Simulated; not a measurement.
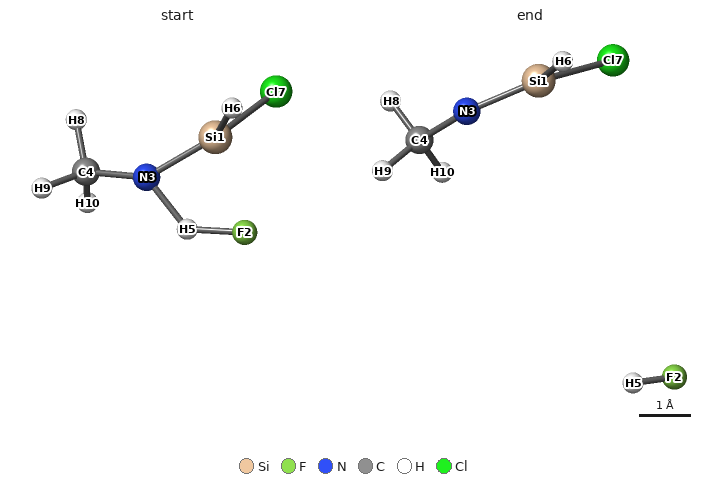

The structure of CH5ClFNSi (coarse preliminary run) before (left) and after (right) a saddle-point search, at one scale.

A ball-and-stick model, seen at a tilt.

The reaction that was planned forms F2–H5 and breaks Si1–F2, N3–H5 (atoms numbered from 1 in input order).

Computed with RKS PBE0-D4/def2-SVP.

Input
```yaml
crystal:
  periodic: [false, false, false]
  atoms:
    - {symbol: Si, position_ang: [1.361047, -0.185991, -0.005405]}
    - {symbol: F, position_ang: [1.053607, -0.828616, -1.874253]}
    - {symbol: N, position_ang: [-0.272098, -0.265936, -0.039867]}
    - {symbol: C, position_ang: [-1.454025, 0.276284, 0.558651]}
    - {symbol: H, position_ang: [0.009124, -0.647081, -1.291600]}
    - {symbol: H, position_ang: [2.279014, -1.217559, 0.517692]}
    - {symbol: Cl, position_ang: [2.408933, 1.576268, -0.058255]}
    - {symbol: H, position_ang: [-1.233079, 0.825541, 1.489177]}
    - {symbol: H, position_ang: [-2.179859, -0.518346, 0.818333]}
    - {symbol: H, position_ang: [-1.972564, 0.985535, -0.114473]}
basis:
  gaussian: {orbitals: def2-SVP}
hamiltonian: {xc: pbe0, dispersion: d4}
saddle:
  f_tol: 0.04
  max_steps: 70
  order_check: false
  mode_guess:
    - [0.1537, 0.3213, 0.9344]
    - [-1.0171, -0.1712, -0.4528]
    - [-0.2101, 0.2848, 0.9353]
    - [0.0000, 0.0000, 0.0000]
    - [1.0735, -0.4349, -1.4169]
    - [0.0000, 0.0000, 0.0000]
    - [0.0000, 0.0000, 0.0000]
    - [0.0000, 0.0000, 0.0000]
    - [0.0000, 0.0000, 0.0000]
    - [0.0000, 0.0000, 0.0000]
```

Summarise the run.

The relaxation stopped without meeting its thresholds, so the last structure isn't shown to be converged. The atom that moves furthest after the best rigid fit is H5 (3.79 Å). Largest moves by element: H 3.79 Å, F 3.30 Å, N 1.47 Å, Si 1.30 Å, C 0.77 Å, Cl 0.74 Å. Among the contacts that change: N3–H5 1.338 → 6.536 Å, Si1–F2 2.000 → 6.570 Å, Si1–H5 1.922 → 6.455 Å, F2–H5 1.210 → 0.919 Å. Among the angles between lasting bonds that change: N3–Si1–Cl7 123.5° → 130.4°, N3–Si1–H6 126.4° → 121.1°, Si1–N3–C4 142.9° → 147.8°. Among other motions, groups turn about N3–C4 by about 70°, Si1–N3 by about 65°. The search stopped after 70 steps with a largest force component of 0.052 eV/Å and a curvature of 0.02 eV/Å² along the mode that it followed. The run took roughly 16 core-minutes on a shared host.
